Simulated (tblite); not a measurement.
Geometry relaxation, with input and output: C7H10OSi (part 1 of 2)

System: C7H10OSi.
Method: GFN2-xTB geometry optimisation, gas phase (tblite 0.8.0).

It belongs to a series of runs on one base structure; here: H on C replaced by 2-furyl.

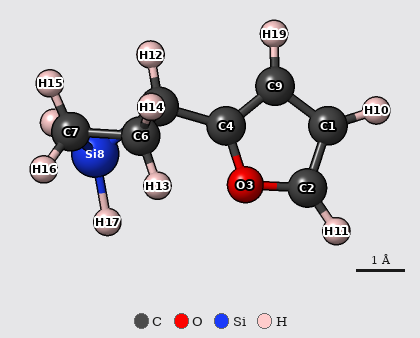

**Figure 1.** The structure as given in the input (ball-and-stick view, seen at a tilt; atoms are numbered from 1 in the order of the input). Bond lengths as drawn: C–C 1.37 to 1.52 Å, C–H 1.09 to 1.11 Å, C–O 1.30 to 1.33 Å, C–Si 1.84 to 1.86 Å and H–Si 1.45 to 1.47 Å.

Input file:
```
{"job": {"kind": "relax", "xc": "GFN2-xTB", "basis": "xTB"}, "charge": 0, "multiplicity": 1}
C     -3.060000     0.192800     0.357400
C     -2.613500    -0.458700    -0.795500
O     -1.281500    -0.504700    -0.726600
C     -0.864000     0.089000     0.351700
C      0.573800     0.200800     0.721100
C      1.295300     0.805300    -0.477400
C      2.598200     0.201600     0.006900
Si     1.622700    -1.300200     0.520900
C     -1.921500     0.537900     1.089600
H     -4.100600     0.400800     0.637700
H     -3.240200    -0.876500    -1.588300
H      0.758700     0.723500     1.677800
H      0.946600     0.354100    -1.423500
H      1.340500     1.906400    -0.500800
H      3.084200     0.765800     0.833900
H      3.261300     0.009500    -0.844400
H      1.281800    -2.216200    -0.576000
H      2.207800    -1.896500     1.705800
H     -1.899500     1.074400     2.052500
```

The first line tells a small driver script what to run in tblite; the rest is the geometry in Å.

Machine: 1 CPU thread, shared host.

Launched with:
```bash
OMP_NUM_THREADS=1 python <driver script> task.json out
```

What the program printed:
```
step      E/eV     max force
  0    -702.34029    3.111
  1    -702.76122    1.437
  2    -702.88321    1.109
  3    -703.05137    0.912
  4    -703.09966    0.716
  5    -703.15567    0.522
  6    -703.18251    0.395
  7    -703.19914    0.271
  8    -703.21172    0.266
  9    -703.22052    0.201
 10    -703.22632    0.224
 11    -703.23158    0.190
 12    -703.23829    0.221
 13    -703.24491    0.218
 14    -703.24964    0.164
 15    -703.25336    0.140
 16    -703.25709    0.130
 17    -703.26079    0.142
 18    -703.26400    0.138
 19    -703.26703    0.120
 20    -703.27092    0.164
 21    -703.27644    0.211
 22    -703.28280    0.206
 23    -703.28811    0.136
 24    -703.29146    0.116
 25    -703.29357    0.097
 26    -703.29554    0.114
 27    -703.29755    0.115
 28    -703.29959    0.126
 29    -703.30161    0.106
 30    -703.30335    0.101
 31    -703.30463    0.075
 32    -703.30559    0.078
 33    -703.30639    0.069
 34    -703.30716    0.071
 35    -703.30806    0.079
 36    -703.30928    0.125
 37    -703.31101    0.171
 38    -703.31311    0.156
 39    -703.31500    0.091
 40    -703.31633    0.079
 41    -703.31734    0.080
 42    -703.31838    0.125
 43    -703.31959    0.103
 44    -703.32116    0.114
 45    -703.32272    0.131
 46    -703.32438    0.115
 47    -703.32622    0.109
 48    -703.32760    0.081
 49    -703.32858    0.069
 50    -703.32937    0.064
 51    -703.33015    0.069
 52    -703.33095    0.076
 53    -703.33170    0.067
 54    -703.33240    0.070
 55    -703.33290    0.071
 56    -703.33332    0.066
 57    -703.33365    0.039
 58    -703.33412    0.037
 59    -703.33432    0.034
 60    -703.33455    0.031
 61    -703.33464    0.028
 62    -703.33474    0.026
 63    -703.33484    0.025
 64    -703.33493    0.022
 65    -703.33500    0.022
 66    -703.33505    0.027
 67    -703.33510    0.021
 68    -703.33515    0.017
 69    -703.33519    0.013
 70    -703.33523    0.018
 71    -703.33527    0.021
 72    -703.33531    0.016
 73    -703.33534    0.012
 74    -703.33537    0.013
 75    -703.33540    0.011
 76    -703.33543    0.012
 77    -703.33545    0.011
 78    -703.33547    0.012
 79    -703.33549    0.011
 80    -703.33551    0.011
 81    -703.33554    0.015
 82    -703.33557    0.015
 83    -703.33559    0.011
 84    -703.33561    0.011
 85    -703.33563    0.011
 86    -703.33565    0.010
 87    -703.33568    0.013
 88    -703.33571    0.016
 89    -703.33575    0.012
 90    -703.33577    0.009
```

Trajectory as extended XYZ (Å, eV, eV/Å), 26 of the 91 frames kept, from step=0 to step=90:
```
19
Properties=species:S:1:pos:R:3:forces:R:3 step=0 energy=-702.34029
C    -3.0600    0.1928    0.3574   -1.0920  -0.4490  -1.0000
C    -2.6135   -0.4587   -0.7955   -1.5890   0.8570   1.6530
O    -1.2815   -0.5047   -0.7266    0.4690  -1.1810  -2.2060
C    -0.8640    0.0890    0.3517    0.2800   0.9610   2.7560
C     0.5738    0.2008    0.7211   -2.9740   0.6340  -0.6560
C     1.2953    0.8053   -0.4774    0.8810   1.0840   0.9020
C     2.5982    0.2016    0.0069    2.0660  -0.1720  -1.6580
Si    1.6227   -1.3002    0.5209    1.0060  -1.9050   0.5800
C    -1.9215    0.5379    1.0896   -0.3380   0.6280   0.9890
H    -4.1006    0.4008    0.6377    0.7380  -0.1920  -0.2990
H    -3.2402   -0.8765   -1.5883    0.9470   0.1660   0.3330
H     0.7587    0.7235    1.6778   -0.4370  -0.0680  -0.6820
H     0.9466    0.3541   -1.4235    0.2190   0.5300   0.4940
H     1.3405    1.9064   -0.5008   -0.4080  -0.3330  -0.3310
H     3.0842    0.7658    0.8339   -0.2830  -0.3520  -0.8910
H     3.2613    0.0095   -0.8444    0.6240   0.4820   0.4210
H     1.2818   -2.2162   -0.5760   -0.0190   0.1550   0.2410
H     2.2078   -1.8965    1.7058   -0.1380  -0.3510   0.2300
H    -1.8995    1.0744    2.0525    0.0470  -0.4930  -0.8780
19
Properties=species:S:1:pos:R:3:forces:R:3 step=4 energy=-703.09966
C    -3.1067    0.1938    0.3530   -0.2280  -0.0300  -0.0190
C    -2.6468   -0.4426   -0.7491   -0.1970   0.0170  -0.0130
O    -1.3063   -0.5077   -0.7368   -0.0160  -0.0480   0.1240
C    -0.9157    0.0930    0.4070    0.6070   0.0290  -0.1530
C     0.5096    0.2010    0.6841    0.2960  -0.3450   0.0600
C     1.3428    0.8298   -0.4359   -0.1070   0.0370  -0.1960
C     2.6625    0.1660   -0.0627    0.0870   0.0610  -0.2080
Si    1.6785   -1.3394    0.5464    0.0290   0.1000   0.1330
C    -1.9795    0.5491    1.1055    0.1490   0.1120   0.3470
H    -4.1054    0.3938    0.6212   -0.7110   0.0760   0.0410
H    -3.1722   -0.8660   -1.5690   -0.0790  -0.1730  -0.3410
H     0.7063    0.7192    1.6208   -0.2680   0.0770   0.0720
H     0.9763    0.4178   -1.3678   -0.0280   0.0620  -0.3780
H     1.3131    1.9153   -0.5204    0.1240   0.0710   0.2140
H     3.0856    0.7350    0.7602    0.3720  -0.1040  -0.0520
H     3.3714    0.0496   -0.8690    0.2610   0.1800  -0.0780
H     1.2786   -2.2146   -0.5574    0.0290  -0.0260   0.1950
H     2.2046   -1.9486    1.7572   -0.1110  -0.1890   0.0860
H    -1.9062    1.0649    2.0355   -0.2110   0.0940   0.1700
19
Properties=species:S:1:pos:R:3:forces:R:3 step=7 energy=-703.19914
C    -3.1387    0.1993    0.3657    0.1100  -0.0280  -0.0180
C    -2.6698   -0.4402   -0.7417   -0.1110   0.0260   0.0620
O    -1.3244   -0.5098   -0.7212   -0.0860  -0.0450  -0.0400
C    -0.9085    0.0955    0.4108   -0.2060  -0.0680   0.0500
C     0.5282    0.1768    0.6802   -0.1240   0.2220  -0.0470
C     1.3519    0.8331   -0.4460    0.0730  -0.0740  -0.0880
C     2.6881    0.1627   -0.1004    0.0420   0.0720   0.0610
Si    1.7060   -1.3389    0.5642    0.1780   0.0310  -0.0520
C    -1.9835    0.5494    1.1189   -0.1450  -0.0130  -0.0370
H    -4.1676    0.3969    0.6165    0.2250  -0.0340  -0.0540
H    -3.1572   -0.8779   -1.5932   -0.0230   0.0510   0.0910
H     0.6630    0.7248    1.6109    0.0490   0.0310   0.0980
H     0.9825    0.4473   -1.3922   -0.0200   0.0590  -0.2000
H     1.3196    1.9250   -0.4993    0.1420  -0.0990   0.2090
H     3.1289    0.7131    0.7294    0.2080  -0.0210  -0.0210
H     3.4324    0.0812   -0.8888   -0.1270   0.0310  -0.0620
H     1.2815   -2.2181   -0.5273    0.0430  -0.0620   0.1660
H     2.1902   -1.9861    1.7825   -0.1030  -0.0320  -0.0530
H    -1.9325    1.0746    2.0538   -0.1250  -0.0480  -0.0640
19
Properties=species:S:1:pos:R:3:forces:R:3 step=11 energy=-703.23158
C    -3.1442    0.1972    0.3671   -0.0070  -0.0400  -0.0580
C    -2.6837   -0.4420   -0.7387    0.0390  -0.0180   0.0140
O    -1.3410   -0.5161   -0.7175    0.0940  -0.0370  -0.0210
C    -0.9226    0.0876    0.4153    0.1170   0.0180  -0.0250
C     0.5210    0.1875    0.6730    0.0390  -0.1150   0.0180
C     1.3592    0.8285   -0.4571    0.0110   0.0630   0.1200
C     2.7027    0.1690   -0.1067   -0.0030   0.0030  -0.0190
Si    1.7299   -1.3254    0.5661   -0.1430  -0.0180   0.0630
C    -1.9978    0.5466    1.1202    0.0200  -0.0110   0.0240
H    -4.1642    0.3956    0.6105   -0.1240   0.0390   0.0490
H    -3.1648   -0.8752   -1.5898   -0.1340  -0.0210  -0.0350
H     0.6569    0.7313    1.6137    0.0250  -0.0040  -0.1390
H     0.9879    0.4710   -1.4228    0.1020   0.1060   0.1210
H     1.3474    1.9165   -0.4617    0.0620   0.0970   0.0090
H     3.1766    0.7071    0.7155    0.0190   0.0540  -0.0770
H     3.4305    0.0943   -0.9091   -0.0780  -0.0580  -0.0900
H     1.2908   -2.2326   -0.4911    0.0440  -0.0640   0.0510
H     2.1692   -2.0034    1.7830   -0.0290   0.0180  -0.0080
H    -1.9635    1.0717    2.0531   -0.0540  -0.0130   0.0040
19
Properties=species:S:1:pos:R:3:forces:R:3 step=14 energy=-703.24964
C    -3.1497    0.1903    0.3610   -0.0030   0.0030   0.0380
C    -2.6844   -0.4512   -0.7411   -0.1070   0.0120   0.0100
O    -1.3415   -0.5246   -0.7167   -0.0180  -0.0450  -0.0760
C    -0.9261    0.0832    0.4153    0.0650   0.0190  -0.0400
C     0.5183    0.1817    0.6667    0.0480   0.0860   0.0230
C     1.3678    0.8385   -0.4433    0.0880   0.0930  -0.0040
C     2.7110    0.1693   -0.1110   -0.0260  -0.0090  -0.0030
Si    1.7252   -1.3159    0.5750    0.0340  -0.1600  -0.0030
C    -2.0052    0.5392    1.1177    0.0080   0.0210   0.0320
H    -4.1690    0.3996    0.6126   -0.0250  -0.0200  -0.0260
H    -3.1914   -0.8725   -1.5842    0.0130  -0.0540  -0.0570
H     0.6612    0.7357    1.5937   -0.0200   0.0200   0.1030
H     1.0114    0.5092   -1.4188   -0.0010   0.0370  -0.0130
H     1.3788    1.9253   -0.4320   -0.0240   0.1450   0.0540
H     3.2134    0.7140    0.6914   -0.0110  -0.0180  -0.0870
H     3.4102    0.0905   -0.9406   -0.0780  -0.1020   0.0050
H     1.3053   -2.2570   -0.4572    0.0110  -0.0460  -0.0350
H     2.1492   -2.0117    1.7833    0.0080   0.0400   0.0870
H    -1.9944    1.0657    2.0509    0.0370  -0.0200  -0.0090
19
Properties=species:S:1:pos:R:3:forces:R:3 step=18 energy=-703.26400
C    -3.1549    0.1842    0.3623    0.0040  -0.0120  -0.0130
C    -2.6981   -0.4585   -0.7427    0.0720  -0.0180  -0.0140
O    -1.3509   -0.5334   -0.7245   -0.0020   0.0760   0.0290
C    -0.9240    0.0836    0.4048   -0.0660   0.0210  -0.0110
C     0.5243    0.1924    0.6642   -0.0630  -0.0220  -0.0060
C     1.3838    0.8662   -0.4318   -0.0950  -0.0210   0.0140
C     2.7113    0.1634   -0.1171   -0.0090   0.0000  -0.0380
Si    1.7262   -1.3261    0.5802   -0.0350   0.1330  -0.0040
C    -2.0053    0.5336    1.1134    0.0040  -0.0070  -0.0600
H    -4.1757    0.3973    0.6093    0.0220  -0.0270   0.0080
H    -3.2078   -0.8811   -1.5876    0.0640  -0.0120   0.0410
H     0.6592    0.7411    1.5997   -0.0590  -0.0600   0.0130
H     1.0303    0.5535   -1.4144   -0.0540   0.0980  -0.0030
H     1.4006    1.9579   -0.3958    0.0190  -0.0720   0.0400
H     3.2441    0.7144    0.6567    0.0590  -0.0690   0.0230
H     3.3789    0.0615   -0.9675    0.0220  -0.0890  -0.0260
H     1.3191   -2.2894   -0.4402    0.0140   0.0080  -0.0070
H     2.1362   -2.0083    1.8057    0.0030   0.0790   0.0230
H    -2.0069    1.0569    2.0482    0.1010  -0.0050  -0.0090
19
Properties=species:S:1:pos:R:3:forces:R:3 step=22 energy=-703.28280
C    -3.1595    0.1711    0.3590    0.0010   0.0030  -0.0180
C    -2.7004   -0.4698   -0.7456   -0.0220   0.0410  -0.0090
O    -1.3565   -0.5245   -0.7382    0.1360  -0.0540  -0.1040
C    -0.9323    0.0930    0.3856    0.1450   0.0110   0.0210
C     0.5115    0.2045    0.6611    0.0480  -0.0600   0.0070
C     1.3844    0.8974   -0.4122    0.1380  -0.0440   0.0010
C     2.7069    0.1548   -0.1368    0.0130  -0.0490   0.0090
Si    1.7148   -1.3124    0.5864   -0.0600  -0.1570   0.0410
C    -2.0091    0.5317    1.0988   -0.0270   0.0610   0.1270
H    -4.1776    0.3816    0.6073   -0.0720  -0.0340   0.0380
H    -3.2051   -0.9024   -1.5835   -0.0250  -0.0520  -0.0690
H     0.6319    0.7260    1.6166   -0.0580  -0.0260  -0.0880
H     1.0291    0.6480   -1.4114   -0.0970   0.0180   0.0290
H     1.4329    1.9837   -0.3292    0.0100  -0.0080   0.0610
H     3.3013    0.6850    0.6109   -0.0410  -0.0800  -0.0940
H     3.3375   -0.0130   -1.0085   -0.0530   0.0840   0.0280
H     1.3440   -2.3230   -0.4178    0.0240   0.1580   0.1300
H     2.1192   -1.9649    1.8416   -0.0470   0.1410  -0.1260
H    -1.9826    1.0426    2.0389   -0.0140   0.0480   0.0180
19
Properties=species:S:1:pos:R:3:forces:R:3 step=25 energy=-703.29357
C    -3.1623    0.1641    0.3559    0.0420   0.0110   0.0070
C    -2.6999   -0.4740   -0.7510    0.0030   0.0200  -0.0300
O    -1.3518   -0.5212   -0.7501   -0.0670   0.0170   0.0340
C    -0.9311    0.0987    0.3761   -0.0360  -0.0220  -0.0190
C     0.5096    0.2041    0.6572    0.0240   0.0380  -0.0200
C     1.3948    0.9110   -0.4004   -0.0020   0.0000   0.0070
C     2.7056    0.1411   -0.1496   -0.0170  -0.0710  -0.0180
Si    1.7039   -1.3102    0.5936    0.0420   0.0410  -0.0200
C    -2.0103    0.5319    1.0954    0.0550  -0.0320  -0.0460
H    -4.1849    0.3676    0.6097    0.0720  -0.0650  -0.0090
H    -3.2056   -0.9187   -1.5856    0.0210   0.0090   0.0030
H     0.6096    0.7153    1.6166    0.0280   0.0390   0.0150
H     1.0200    0.7089   -1.4048   -0.0200  -0.0300   0.0680
H     1.4568    1.9941   -0.2803    0.0400  -0.0370   0.0600
H     3.3352    0.6589    0.5742   -0.0410  -0.0360  -0.0250
H     3.3099   -0.0457   -1.0341   -0.0330   0.0750  -0.0310
H     1.3602   -2.3299   -0.3902   -0.0670  -0.0200  -0.0390
H     2.1035   -1.9274    1.8533    0.0150   0.0270   0.0750
H    -1.9731    1.0407    2.0371   -0.0580   0.0360  -0.0110
19
Properties=species:S:1:pos:R:3:forces:R:3 step=29 energy=-703.30161
C    -3.1563    0.1556    0.3515   -0.0330  -0.0320  -0.0230
C    -2.7012   -0.4755   -0.7611    0.0330  -0.0300   0.0210
O    -1.3547   -0.5186   -0.7627    0.0990  -0.0020  -0.0380
C    -0.9298    0.1008    0.3612    0.0500   0.0320   0.0230
C     0.5092    0.2119    0.6539   -0.0130  -0.0460   0.0850
C     1.4064    0.9286   -0.3807   -0.0360  -0.0110   0.0240
C     2.7009    0.1199   -0.1714   -0.0060   0.0810  -0.0520
Si    1.6983   -1.3068    0.5995   -0.0170  -0.0720   0.0160
C    -2.0053    0.5280    1.0864   -0.0540   0.0320   0.0160
H    -4.1774    0.3378    0.6120   -0.0540   0.0040   0.0320
H    -3.2071   -0.9333   -1.5876    0.0060   0.0260  -0.0180
H     0.5956    0.7153    1.6190    0.0110   0.0190   0.0260
H     1.0106    0.7734   -1.3825    0.0060   0.0040  -0.0330
H     1.4998    2.0011   -0.2081    0.0290  -0.0030  -0.0140
H     3.3676    0.6231    0.5256    0.0090  -0.0130   0.0360
H     3.2657   -0.0677   -1.0788    0.0230   0.0090  -0.0790
H     1.3614   -2.3484   -0.3658   -0.0710  -0.0080   0.0030
H     2.0879   -1.8792    1.8863    0.0170   0.0160   0.0160
H    -1.9812    1.0434    2.0262    0.0010  -0.0040  -0.0410
19
Properties=species:S:1:pos:R:3:forces:R:3 step=32 energy=-703.30559
C    -3.1551    0.1503    0.3478   -0.0100  -0.0260  -0.0130
C    -2.6939   -0.4776   -0.7642    0.0200  -0.0310  -0.0040
O    -1.3458   -0.5141   -0.7673    0.0120   0.0100   0.0310
C    -0.9264    0.1048    0.3598   -0.0110   0.0060   0.0340
C     0.5099    0.2094    0.6632    0.0250   0.0320   0.0070
C     1.4037    0.9287   -0.3727    0.0390   0.0040  -0.0090
C     2.6974    0.1163   -0.1863    0.0140  -0.0710   0.0280
Si    1.6969   -1.3113    0.6009    0.0110  -0.0030  -0.0200
C    -2.0057    0.5292    1.0819   -0.0220   0.0010  -0.0080
H    -4.1773    0.3230    0.6167   -0.0050  -0.0020  -0.0150
H    -3.2005   -0.9336   -1.5913    0.0200   0.0150  -0.0270
H     0.5929    0.7190    1.6249    0.0130  -0.0110   0.0480
H     1.0017    0.7868   -1.3744   -0.0090   0.0180  -0.0130
H     1.5156    1.9963   -0.1880   -0.0250   0.0400  -0.0290
H     3.3703    0.6050    0.5169    0.0000   0.0040  -0.0180
H     3.2572   -0.0638   -1.1012   -0.0310   0.0110   0.0010
H     1.3438   -2.3504   -0.3631   -0.0540  -0.0050   0.0470
H     2.0891   -1.8577    1.9014    0.0120   0.0020  -0.0510
H    -1.9838    1.0490    2.0178    0.0010   0.0060   0.0080
19
Properties=species:S:1:pos:R:3:forces:R:3 step=36 energy=-703.30928
C    -3.1549    0.1399    0.3424    0.0320   0.0240   0.0240
C    -2.6831   -0.4865   -0.7665   -0.0070   0.0340   0.0110
O    -1.3343   -0.5106   -0.7627   -0.0020  -0.0320   0.0030
C    -0.9234    0.1101    0.3674    0.0160   0.0050  -0.0190
C     0.5147    0.2157    0.6739   -0.0280   0.0050  -0.0130
C     1.4077    0.9314   -0.3677   -0.0450   0.0280   0.0120
C     2.6962    0.1051   -0.1930   -0.0370   0.1120  -0.0410
Si    1.6939   -1.3143    0.5974   -0.0610   0.0390   0.0090
C    -2.0106    0.5303    1.0793    0.0310  -0.0100   0.0460
H    -4.1772    0.3107    0.6142    0.0080  -0.0230  -0.0520
H    -3.1886   -0.9289   -1.6022    0.0610  -0.0170  -0.0100
H     0.5985    0.7191    1.6409    0.0140  -0.0180  -0.0320
H     0.9954    0.7984   -1.3684    0.0100  -0.0080   0.0450
H     1.5218    2.0010   -0.1842    0.0150  -0.0250  -0.0120
H     3.3721    0.5930    0.5079    0.0290  -0.0280  -0.0190
H     3.2429   -0.0593   -1.1180    0.0130  -0.0420   0.0160
H     1.3115   -2.3564   -0.3499   -0.0410  -0.0140   0.0290
H     2.0959   -1.8440    1.8993    0.0290  -0.0330  -0.0180
H    -1.9884    1.0544    2.0127   -0.0380   0.0040   0.0230
19
Properties=species:S:1:pos:R:3:forces:R:3 step=40 energy=-703.31633
C    -3.1467    0.1188    0.3342   -0.0110   0.0170  -0.0240
C    -2.6604   -0.4994   -0.7728    0.0360   0.0260  -0.0010
O    -1.3121   -0.5085   -0.7556    0.0450   0.0280  -0.0240
C    -0.9179    0.1239    0.3740    0.0090  -0.0050   0.0150
C     0.5165    0.2354    0.6886    0.0050  -0.0250   0.0130
C     1.4131    0.9562   -0.3454   -0.0150   0.0070   0.0070
C     2.6838    0.0950   -0.2257   -0.0330  -0.0300   0.0130
Si    1.6708   -1.3055    0.5946    0.0450  -0.0430   0.0050
C    -2.0145    0.5272    1.0806   -0.0190   0.0080   0.0040
H    -4.1750    0.2670    0.5925   -0.0200   0.0140  -0.0140
H    -3.1446   -0.9325   -1.6267    0.0300  -0.0330   0.0500
H     0.6025    0.7123    1.6671   -0.0180   0.0650  -0.0310
H     0.9808    0.8628   -1.3390   -0.0340  -0.0290  -0.0490
H     1.5593    2.0153   -0.1415    0.0220   0.0580   0.0490
H     3.4085    0.5432    0.4531   -0.0180   0.0170  -0.0120
H     3.1926   -0.0797   -1.1703   -0.0190  -0.0380  -0.0030
H     1.2362   -2.3825   -0.2906   -0.0110   0.0360   0.0070
H     2.1086   -1.8049    1.8985    0.0260  -0.0380  -0.0210
H    -2.0115    1.0650    2.0071   -0.0190  -0.0340   0.0160
19
Properties=species:S:1:pos:R:3:forces:R:3 step=43 energy=-703.31959
C    -3.1433    0.1165    0.3291    0.0110  -0.0010  -0.0240
C    -2.6446   -0.4979   -0.7745    0.0200  -0.0060  -0.0370
O    -1.2963   -0.5038   -0.7521   -0.0390   0.0700   0.0650
C    -0.9137    0.1281    0.3821   -0.0380   0.0010   0.0440
C     0.5190    0.2388    0.6978    0.0260   0.0500  -0.0030
C     1.4084    0.9634   -0.3410    0.0300  -0.0260  -0.0370
C     2.6738    0.0937   -0.2340    0.0480  -0.0820   0.0030
Si    1.6677   -1.3079    0.5930    0.0030   0.0640   0.0180
C    -2.0165    0.5272    1.0841    0.0030  -0.0120  -0.0520
H    -4.1766    0.2556    0.5791    0.0450   0.0170  -0.0220
H    -3.1187   -0.9365   -1.6295   -0.0120  -0.0420   0.0080
H     0.6065    0.7211    1.6719   -0.0100   0.0510   0.0240
H     0.9707    0.8654   -1.3343   -0.0210   0.0400   0.0280
H     1.5678    2.0236   -0.1344   -0.0340  -0.0600   0.0070
H     3.4086    0.5319    0.4402   -0.0200   0.0340   0.0020
H     3.1790   -0.0863   -1.1801   -0.0420  -0.0130  -0.0170
H     1.1985   -2.3821   -0.2735   -0.0050   0.0040  -0.0340
H     2.1246   -1.8064    1.8883    0.0350  -0.0500   0.0150
H    -2.0245    1.0649    2.0106    0.0010  -0.0410   0.0130
```

Cost: the GFN2-xTB geometry optimisation behind this (19 atoms in its input) took 1.2 s (wall time) on one thread of Arm Neoverse N1, with a peak memory of 0.18 GiB. The machine was shared with other jobs, which can slow a run.
